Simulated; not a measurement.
# CeO2 (Fm-3m): bands and screening cutoff converge together

Aim: vary empty bands and screening cutoff apart and together in G0W0 on CeO2 (Fm-3m).

Calculated with an electronic-structure code; G0W0 on PBE, plane waves, PAW; PAW set soft_1.

In doubt: the elements are of a kind flagged for part-filled d or f shells, though by formal charges that shell is empty here, so the flag may not apply.

### 1. Starting point

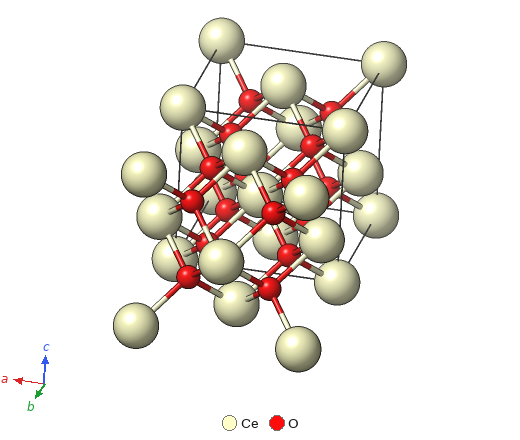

Start, viewed from a free direction; cerium light yellow, oxygen red. 1×2×1 cells are drawn. This picture shows the conventional cell, with its axes. Some periodic images of atoms are drawn too.

The cell and positions come from the Crystallography Open Database and are kept as given unless a step says otherwise. Spin-orbit coupling is left out unless a step names it.

### 2. 31 empty bands, screening to 50 eV

G0W0 replaces the xc potential by the self-energy, built once from these orbitals. Only a window of levels is corrected, while the sums run over the empty bands that the input names. This step takes PAW set soft_1 files.

The input, input.yaml:

```yaml
crystal:
  lattice:
    - [0.0, 2.70365, 2.70365]
    - [2.70365, 0.0, 2.70365]
    - [2.70365, 2.70365, 0.0]
  atoms:
    - { symbol: Ce, position: [0.0, 0.0, 0.0] }
    - { symbol: O, position: [0.25, 0.25, 0.25] }
    - { symbol: O, position: [0.75, 0.75, 0.75] }
kpoints:
  mp_grid: { grid: [6, 6, 6] }
hamiltonian:
  xc: pbe
  pseudopotentials: { kind: paw, paw: { folder: soft_1 } }
scf:
  occupations: { method: fixed }
gw:
  n_empty_bands: 31
  ecut_chi: 50
  qp_bands: [v2, c2]
  qp_kpoints: band_edges
  screening: { model: contour_deformation }
```

Launch:

```sh
$ dft run input.yaml --threads 3 --pin off --max-ram 92160MiB --backend cuda --events-out ev --progress --plain --runs-dir out --devices 1 --max-vram 13GiB
```

Numbers of over 12 decimals in the logs are rounded to 6 here.

Output:

```text
GPUs: using 1 of 1 available (devices: 1).
Engine: dft, x86_64-unknown-linux-gnu
Pseudopotentials: kind: paw
Pseudopotential: Ce, paw, valence charge 12, recommended cutoff 420 eV (normal), soft_1/Ce.paw
Pseudopotential: O, paw, valence charge 6, recommended cutoff 420 eV (normal), soft_1/O.paw
Functional definition: PBE
  parameter kappa = 0.804
  parameter beta = 0.066725
  exchange = pbe_x(kappa = kappa, mu = beta*pi^2/3)
  correlation = pbe_c(beta = beta)
device memory: the entry about to start is reckoned to put 0.5 GiB on a device that reports 47.0 GiB free (of which the cap on the GPU budget leaves the run 13.0 GiB)
GPU FFT provider: cuFFT
GPU libraries: cuBLAS 13.8.2, cuFFT 12.4.0, cuSOLVER 12.3.4
Crystal: 3 atoms, lattice volume = 39.526 Å³
Basis set: ecut = 420 eV, 749 PW (Γ)
Bands: 16, of which v1, the nominal top of the filled ones, is band 12 counted from 1 (11 counted from 0)
Symmetry: 48 space group operations
Space group: Fm-3m (ITA 225), of the structure as read, at distance tolerance 3.4e-5 Å
k-points: 16 of 216
Non-local potential: Ce, projectors of the file, l = 0: 3, l = 1: 2, l = 2: 2, l = 3: 3
Non-local potential: O, projectors of the file, l = 0: 2, l = 1: 2, l = 2: 1
PAW form: soft (Blöchl's): semilocal exchange-correlation on the pseudo side does not see the compensation charge
PAW one-centre angular grid: Ce, 590 points (default); XC on 64 Gauss nodes
PAW one-centre angular grid: O, 110 points (default); XC on 64 Gauss nodes
Initial density: superposition of atomic densities (chi_scale 0.1, normalization cell, long waves kept (reshape's long-wave potential 0.00 eV rms))
Initial wavefunctions: pseudopotential atomic-orbital guess
GPU buffer pool allocated for 19683 grid points (all kernels)
GPU transforms: local potential and band sums: pruned to the plane-wave sphere, on 25×25×25
Functional: x = pbe(κ = 0.804, μ = 0.219515), c = pbe(β = 0.066725)
SCF iter   1: F=—  HF=-7716.061747 eV  |F-HF|=—  |Δ(HF+E_count)|=         —  Δρ=4.82e-2  dr2=6.40e-1  ethr=3.10e-3  ⟨swp⟩=4.0  Hψ=1022  notcnv=0  defer=17
preconditioner: auto → none  [insulator: Δε(μ)=2.178 eV  Ē_g=10.308 eV  n_scr=14 (ndim 8)  ℏωp=27.7 eV  f_vac=0.000  ε∞_Penn≈8.2]
SCF iter   2: F=—  HF=-7715.994605 eV  |F-HF|=—  |Δ(HF+E_count)|=   6.71e-2  Δρ=2.18e-2  dr2=1.40e-1  ethr=2.67e-3  ⟨swp⟩=2.8  Hψ=480  notcnv=0  defer=9
SCF iter   3: F=—  HF=-7716.029597 eV  |F-HF|=—  |Δ(HF+E_count)|=   3.50e-2  Δρ=1.48e-2  dr2=1.07e-1  ethr=5.82e-4  ⟨swp⟩=2.9  Hψ=450  notcnv=0  defer=8
SCF iter   4: F=—  HF=-7716.016413 eV  |F-HF|=—  |Δ(HF+E_count)|=   1.32e-2  Δρ=4.37e-3  dr2=6.33e-3  ethr=4.44e-4  ⟨swp⟩=2.6  Hψ=404  notcnv=0  defer=11
SCF iter   5: F=—  HF=-7716.016399 eV  |F-HF|=—  |Δ(HF+E_count)|=   1.42e-5  Δρ=7.95e-4  dr2=9.74e-5  ethr=2.64e-5  ⟨swp⟩=2.5  Hψ=371  notcnv=0  defer=26
SCF iter   6: F=—  HF=-7716.016493 eV  |F-HF|=—  |Δ(HF+E_count)|=   9.42e-5  Δρ=2.08e-4  dr2=1.55e-5  ethr=4.06e-7  ⟨swp⟩=2.0  Hψ=416  notcnv=0  defer=27
SCF iter   7: F=—  HF=-7716.016495 eV  |F-HF|=—  |Δ(HF+E_count)|=   1.99e-6  Δρ=3.05e-5  dr2=3.41e-7  ethr=6.44e-8  ⟨swp⟩=2.0  Hψ=328  notcnv=0  defer=27
SCF iter   8: F=-7716.016495 eV  HF=-7716.016495 eV  |F-HF|=2.28e-8  |Δ(HF+E_count)|=   1.15e-7  Δρ=7.72e-6  dr2=3.03e-8  ethr=4.17e-10  ⟨swp⟩=5.8  Hψ=998  notcnv=0
SCF 1 converged in 8 iterations: F = -7716.016495 eV  dr2 = 3.03e-8
[...]
device memory: the entry about to start is reckoned to put 0.5 GiB on a device that reports 47.0 GiB free (of which the cap on the GPU budget leaves the run 13.0 GiB)
NSCF: frozen V_eff on 16 k-points, pencils in batches of 32, up to order 64
[...]
device memory: the entry about to start is reckoned to put 1.0 GiB on a device that reports 47.0 GiB free (of which the cap on the GPU budget leaves the run 13.0 GiB)
NSCF: frozen V_eff on 16 k-points
G₀W₀ screening: q 1/16
[... further progress lines ...]
[...]
k-point 1: bands = [... 8 lower, 7.6312, 9.9982, 10.1314, 10.1314, 13.1149, 13.1149, 13.1456, 13.4282]
  k-point 2: bands = [... 8 lower, 8.9174, 9.7371, 10.0317, 10.0317, 13.0370, 13.0370, 13.0886, 13.1504]
  k-point 15: bands = [... 8 lower, 9.7130, 9.8897, 10.0783, 10.1820, 12.9046, 12.9851, 12.9950, 13.1496]
--- G₀W₀: contour deformation, 6 samples at zero and on the imaginary axis and 1 off it, 216 q-points, 31 empty bands' worth ---
  eigenvalues of the whole cell's RPA ε∞ on this k-mesh (on a slab, of 1 + 4πα/V) = 7.6563, 7.6563, 7.6563; static W/v taken at q = 0 is 0.130612
  bands read: the sum over 43 bands ends inside a degenerate multiplet in 1 slot, whose members it reads at an even weight; the widest, k=4: bands 43 to 44 (counted from 1) at 1/2 each
  gw.qp_kpoints: band_edges: 16 of 16 stored k-points solved, in 1 pass; an edge of the gap read off the rows below is read off those points alone
  `?` marks the rows in doubt; gw_qp.tsv's column doubts and the gw_qp event give each row's grounds
    ik  band        ε_KS         Σx   Σc(E_QP)       V_xc       Z   E_QP_lin       E_QP  E_QP is
     0    11     10.2227   -25.9571     3.7892   -22.8741  0.6862    10.9172    10.9289  root
     0    12     10.2227   -25.9571     3.7892   -22.8741  0.6862    10.9172    10.9289  root
     0    13     13.1432   -23.6621   -12.2933   -38.5726  0.5683    16.3131    15.7603  root ?
     0    14     13.1432   -23.6621   -12.2933   -38.5726  0.5683    16.3131    15.7603  root ?
     1    11     10.1314   -25.6074     3.9996   -22.2117  0.6875    10.7258    10.7352  root
     1    12     10.1314   -25.6074     3.9996   -22.2117  0.6875    10.7258    10.7352  root
     1    13     13.1149   -23.5377   -12.1192   -38.2693  0.5718    16.2730    15.7273  root ?
     1    14     13.1149   -23.5377   -12.1192   -38.2693  0.5718    16.2730    15.7273  root ?
     2    11     10.0317   -25.5288     4.1669   -21.9068  0.6884    10.5685    10.5766  root
     2    12     10.0317   -25.5288     4.1669   -21.9068  0.6884    10.5685    10.5766  root
     2    13     13.0370   -23.5552   -11.8356   -38.0059  0.5778    16.1907    15.6521  root ?
     2    14     13.0370   -23.5552   -11.8356   -38.0059  0.5778    16.1907    15.6521  root ?
     3    11     10.0479   -25.9106     4.1067   -22.4116  0.6884    10.6459    10.6556  root
     3    12     10.0479   -25.9106     4.1067   -22.4116  0.6884    10.6459    10.6556  root
     3    13     12.8147   -23.1984   -10.8566   -36.6457  0.5990    15.9140    15.4053  root ?
     3    14     13.0016   -23.6853   -11.7755   -38.0850  0.5792    16.1644    15.6258  root ?
     4    11     10.4210   -26.1407     3.7803   -23.0754  0.6905    11.1249    11.1360  root
     4    12     10.4210   -26.1407     3.7803   -23.0754  0.6905    11.1249    11.1360  root
     4    13     13.0563   -23.3855   -12.0269   -38.0395  0.5757    16.2286    15.6835  root ?
     4    14     13.1588   -23.6386   -12.2148   -38.4581  0.5686    16.3103    15.7634  root ?
     5    11     10.4179   -26.0729     3.9572   -22.7677  0.6934    11.0603    11.0699  root
     5    12     10.4535   -25.9414     4.1902   -22.3126  0.6955    11.0074    11.0148  root
     5    13     12.9849   -23.3491   -11.7849   -37.7639  0.5811    16.1549    15.6148  root ?
     5    14     13.0900   -23.6254   -11.7346   -37.9421  0.5766    16.2018    15.6722  root ?
     6    11     10.1013   -25.8608     4.1925   -22.2400  0.6905    10.6645    10.6730  root
     6    12     10.4960   -25.8666     4.5902   -21.7102  0.6998    10.9250    10.9298  root
     6    13     12.8741   -23.2485   -10.9627   -36.7837  0.5950    15.9559    15.4466  root ?
     6    14     12.9809   -23.6276   -11.7184   -37.9711  0.5808    16.1441    15.6059  root ?
[...]
13    12     10.7325   -26.2843     4.2805   -22.5699  0.7015    11.2917    11.2986  root
[...]
13    14     13.0494   -23.6253   -11.7435   -37.9680  0.5780    16.1817    15.6486  root ?
    14    11      9.9870   -26.2997     4.3104   -22.6067  0.6867    10.5942    10.6044  root
    14    12     10.5871   -25.8841     4.7367   -21.5474  0.7025    10.9832    10.9872  root
    14    13     12.8772   -23.2100   -11.0475   -36.8264  0.5935    15.9592    15.4461  root ?
    14    14     13.0002   -23.7346   -11.6759   -38.0245  0.5802    16.1489    15.6141  root ?
    15    11     10.0783   -26.0712     4.5812   -22.0263  0.6860    10.6066    10.6147  root
    15    12     10.1820   -26.0898     4.5835   -22.0479  0.6878    10.7155    10.7236  root
    15    13     12.9046   -23.3733   -11.1762   -37.1234  0.5904    15.9993    15.4784  root ?
    15    14     12.9851   -23.8133   -11.5982   -38.0180  0.5812    16.1256    15.5916  root ?
[key lines of the parts left out:]
SCF converged after 8 iterations
Free energy (F): -7716.016495 eV
Fermi energy:    10.732522 eV
```

Elapsed: 14 s, on 1 × NVIDIA H100 80GB HBM3 (shared by 6 runs) with 3 threads of AMD EPYC 7R13 (Zen 3), shared host; peak memory 0.99 GiB.

Numbers from this step:

```yaml
bands_summed: 43
rpa_eps_infinity_on_this_mesh_eigenvalues: 7.656, 7.656, 7.656
plane_waves_in_the_screening_matrix: 27
q_points_in_the_mesh: 216
g0w0_gap_on_the_mesh: 4.075 eV
k_of_the_valence_top: 0, 0.1667, -0.1667
k_of_the_conduction_bottom: 0, 0, -0.5
starting_gap_on_the_mesh: 2.082 eV
z_at_the_valence_top: 0.6946
z_at_the_conduction_bottom: 0.5990
least_direct_g0w0_gap_on_the_computed_points: 4.196 eV
```

The gap on the mesh goes from 2.08 eV to 4.07 eV, a correction of +1.99 eV, though a band edge has moved to another state. The program marks an edge row as in doubt.

### 3. 164 empty bands, screening to 50 eV

input.yaml, as its differences from that of step 2:

```diff
@@ -17,3 +17,3 @@
 gw:
-  n_empty_bands: 31
+  n_empty_bands: 164
   ecut_chi: 50
```

Output:

```text
GPUs: using 1 of 1 available (devices: 1).
[...]
GPU FFT provider: cuFFT
GPU libraries: cuBLAS 13.8.2, cuFFT 12.4.0, cuSOLVER 12.3.4
Crystal: 3 atoms, lattice volume = 39.526 Å³
Basis set: ecut = 420 eV, 749 PW (Γ)
Bands: 16, of which v1, the nominal top of the filled ones, is band 12 counted from 1 (11 counted from 0)
Symmetry: 48 space group operations
[...]
k-points: 16 of 216
[...]
14    14     13.0002   -23.7346   -11.7998   -38.0245  0.5880    16.0403    15.4902  root ?
    15    11     10.0783   -26.0712     4.3052   -22.0263  0.6878    10.3367    10.3387  root
    15    12     10.1820   -26.0898     4.3033   -22.0479  0.6895    10.4413    10.4433  root
    15    13     12.9046   -23.3733   -11.2893   -37.1234  0.5981    15.8832    15.3654  root ?
    15    14     12.9851   -23.8133   -11.7187   -38.0180  0.5890    16.0183    15.4711  root ?
[key lines of the parts left out:]
SCF converged after 8 iterations
Free energy (F): -7716.016495 eV
Fermi energy:    10.732522 eV
```

Wall time 21 s (1 × NVIDIA H100 80GB HBM3 (shared by 6 runs) with 3 threads); peak memory 1.1 GiB; 29 s of CPU time.

Numbers from this step:

```yaml
bands_summed: 176
rpa_eps_infinity_on_this_mesh_eigenvalues: 7.671, 7.671, 7.671
plane_waves_in_the_screening_matrix: 27
g0w0_gap_on_the_mesh: 4.244 eV
k_of_the_valence_top: 0, 0.1667, -0.1667
k_of_the_conduction_bottom: 0, 0, -0.5
starting_gap_on_the_mesh: 2.082 eV
least_direct_g0w0_gap_on_the_computed_points: 4.365 eV
```

Against the run with 6×6×6 mesh, 31 empty bands, screening to 50 eV, PAW set soft_1 files, the gap moves by +0.17 eV.

### 4. 89 empty bands, screening to 100 eV

Another rung: the empty bands reach about as high as the screening cutoff, so the two stay in balance.

input.yaml, as its differences from that of step 3:

```diff
@@ -17,4 +17,4 @@
 gw:
-  n_empty_bands: 164
-  ecut_chi: 50
+  n_empty_bands: 89
+  ecut_chi: 100
   qp_bands: [v2, c2]
```

Output:

```text
GPUs: using 1 of 1 available (devices: 1).
[...]
GPU FFT provider: cuFFT
GPU libraries: cuBLAS 13.8.2, cuFFT 12.4.0, cuSOLVER 12.3.4
Crystal: 3 atoms, lattice volume = 39.526 Å³
Basis set: ecut = 420 eV, 749 PW (Γ)
Bands: 16, of which v1, the nominal top of the filled ones, is band 12 counted from 1 (11 counted from 0)
Symmetry: 48 space group operations
[...]
k-points: 16 of 216
[...]
14    14     13.0002   -23.7346   -12.3431   -38.0245  0.5649    15.3846    14.9470  root ?
    15    11     10.0783   -26.0712     4.2653   -22.0263  0.6789    10.2973    10.2988  root
    15    12     10.1820   -26.0898     4.2610   -22.0479  0.6806    10.3996    10.4010  root
    15    13     12.9046   -23.3733   -11.7927   -37.1234  0.5755    15.2585    14.8620  root ?
    15    14     12.9851   -23.8133   -12.2572   -38.0180  0.5660    15.3680    14.9326  root ?
[key lines of the parts left out:]
SCF converged after 8 iterations
Free energy (F): -7716.016495 eV
Fermi energy:    10.732522 eV
```

The job ended after 16 s (1 × NVIDIA H100 80GB HBM3 (shared by 6 runs) with 3 threads; peak memory 1 GiB).

The G0W0 gap on the mesh is 3.811 eV.

### 5. 466 empty bands, screening to 100 eV

input.yaml, as its differences from that of step 4:

```diff
@@ -17,3 +17,3 @@
 gw:
-  n_empty_bands: 89
+  n_empty_bands: 466
   ecut_chi: 100
```

Output:

```text
GPUs: using 1 of 1 available (devices: 1).
[...]
GPU FFT provider: cuFFT
GPU libraries: cuBLAS 13.8.2, cuFFT 12.4.0, cuSOLVER 12.3.4
Crystal: 3 atoms, lattice volume = 39.526 Å³
Basis set: ecut = 420 eV, 749 PW (Γ)
Bands: 16, of which v1, the nominal top of the filled ones, is band 12 counted from 1 (11 counted from 0)
Symmetry: 48 space group operations
[...]
k-points: 16 of 216
[...]
14    14     13.0002   -23.7346   -12.3817   -38.0245  0.5681    15.2916    14.9084  root ?
    15    11     10.0783   -26.0712     4.0981   -22.0263  0.6790    10.1316    10.1317  root
    15    12     10.1820   -26.0898     4.0920   -22.0479  0.6808    10.2319    10.2320  root
    15    13     12.9046   -23.3733   -11.8370   -37.1234  0.5786    15.1638    14.8177  root ?
    15    14     12.9851   -23.8133   -12.2952   -38.0180  0.5692    15.2754    14.8946  root ?
[key lines of the parts left out:]
SCF converged after 8 iterations
Free energy (F): -7716.016495 eV
Fermi energy:    10.732522 eV
```

Run time: 44 s. Hardware: 1 × NVIDIA H100 80GB HBM3 (shared by 6 runs) with 3 threads; peak memory 1.4 GiB.

The G0W0 gap on the mesh is 3.932 eV.

### 6. 31 empty bands, screening to 150 eV

input.yaml, as its differences from that of step 5:

```diff
@@ -17,4 +17,4 @@
 gw:
-  n_empty_bands: 466
-  ecut_chi: 100
+  n_empty_bands: 31
+  ecut_chi: 150
   qp_bands: [v2, c2]
```

Output:

```text
GPUs: using 1 of 1 available (devices: 1).
[...]
GPU FFT provider: cuFFT
GPU libraries: cuBLAS 13.8.2, cuFFT 12.4.0, cuSOLVER 12.3.4
Crystal: 3 atoms, lattice volume = 39.526 Å³
Basis set: ecut = 420 eV, 749 PW (Γ)
Bands: 16, of which v1, the nominal top of the filled ones, is band 12 counted from 1 (11 counted from 0)
Symmetry: 48 space group operations
[...]
k-points: 16 of 216
[...]
14    14     13.0002   -23.7346   -12.3837   -38.0245  0.5458    15.3276    14.9064  root ?
    15    11     10.0783   -26.0712     4.6510   -22.0263  0.6725    10.6741    10.6844  root
    15    12     10.1820   -26.0898     4.6522   -22.0479  0.6745    10.7820    10.7923  root
    15    13     12.9046   -23.3733   -11.8256   -37.1234  0.5567    15.2156    14.8291  root ?
    15    14     12.9851   -23.8133   -12.2971   -38.0180  0.5468    15.3110    14.8927  root ?
[key lines of the parts left out:]
SCF converged after 8 iterations
Free energy (F): -7716.016495 eV
Fermi energy:    10.732522 eV
```

The job ended after 12 s (1 × NVIDIA H100 80GB HBM3 (shared by 6 runs) with 3 threads; peak memory 1 GiB; 17 s of CPU time).

The G0W0 gap on the mesh is 3.413 eV.

### 7. 164 empty bands, screening to 150 eV

input.yaml, as its differences from that of step 6:

```diff
@@ -17,3 +17,3 @@
 gw:
-  n_empty_bands: 31
+  n_empty_bands: 164
   ecut_chi: 150
```

Output:

```text
GPUs: using 1 of 1 available (devices: 1).
[...]
GPU FFT provider: cuFFT
GPU libraries: cuBLAS 13.8.2, cuFFT 12.4.0, cuSOLVER 12.3.4
Crystal: 3 atoms, lattice volume = 39.526 Å³
Basis set: ecut = 420 eV, 749 PW (Γ)
Bands: 16, of which v1, the nominal top of the filled ones, is band 12 counted from 1 (11 counted from 0)
Symmetry: 48 space group operations
[...]
k-points: 16 of 216
[...]
14    14     13.0002   -23.7346   -12.4909   -38.0245  0.5588    15.1185    14.7992  root ?
    15    11     10.0783   -26.0712     4.0769   -22.0263  0.6745    10.1103    10.1104  root
    15    12     10.1820   -26.0898     4.0708   -22.0479  0.6763    10.2108    10.2108  root
    15    13     12.9046   -23.3733   -11.9466   -37.1234  0.5694    15.0001    14.7080  root ?
    15    14     12.9851   -23.8133   -12.4033   -38.0180  0.5598    15.1041    14.7865  root ?
[key lines of the parts left out:]
SCF converged after 8 iterations
Free energy (F): -7716.016495 eV
Fermi energy:    10.732522 eV
```

The job ended after 22 s (1 × NVIDIA H100 80GB HBM3 (shared by 6 runs) with 3 threads; peak memory 1.1 GiB; 35 s of CPU time).

The G0W0 gap on the mesh is 3.858 eV.

### 8. 292 empty bands, screening to 220 eV

input.yaml, as its differences from that of step 7:

```diff
@@ -17,4 +17,4 @@
 gw:
-  n_empty_bands: 164
-  ecut_chi: 150
+  n_empty_bands: 292
+  ecut_chi: 220
   qp_bands: [v2, c2]
```

Output:

```text
GPUs: using 1 of 1 available (devices: 1).
[...]
GPU FFT provider: cuFFT
GPU libraries: cuBLAS 13.8.2, cuFFT 12.4.0, cuSOLVER 12.3.4
Crystal: 3 atoms, lattice volume = 39.526 Å³
Basis set: ecut = 420 eV, 749 PW (Γ)
Bands: 16, of which v1, the nominal top of the filled ones, is band 12 counted from 1 (11 counted from 0)
Symmetry: 48 space group operations
[...]
k-points: 16 of 216
[...]
14    14     13.0002   -23.7346   -12.5973   -38.0245  0.5544    14.9628    14.6927  root ?
    15    11     10.0783   -26.0712     3.9334   -22.0263  0.6714     9.9665     9.9669  root
    15    12     10.1820   -26.0898     3.9256   -22.0479  0.6732    10.0652    10.0656  root
    15    13     12.9046   -23.3733   -12.0566   -37.1234  0.5650    14.8461    14.5980  root ?
    15    14     12.9851   -23.8133   -12.5101   -38.0180  0.5553    14.9482    14.6796  root ?
[key lines of the parts left out:]
SCF converged after 8 iterations
Free energy (F): -7716.016495 eV
Fermi energy:    10.732522 eV
```

It took 30 s on 1 × NVIDIA H100 80GB HBM3 (shared by 6 runs) with 3 threads; peak memory 1.3 GiB; 45 s of CPU time.

The G0W0 gap on the mesh is 3.900 eV.

(Continued in part 2 of 2.)

[Paths, hosts, dates, memory and timing lines, banners, echoed tables and standing remarks are left out of the program output.]

[Logs are printed without paths, hosts, clocks, repeated set-up lines and the standing remarks that a program may print on its own settings, such as how far it seeks lower states.]

[Runs of the session that timed out or met a known fault of the program may be left out.]

[Cells called generated may have been cut or substituted from an entry of the Crystallography Open Database or the Materials Project.]

[Hosts, paths, dates, database ids (printed as entryN), source tags and the programs' standing remarks are cut or masked in the printed files.]
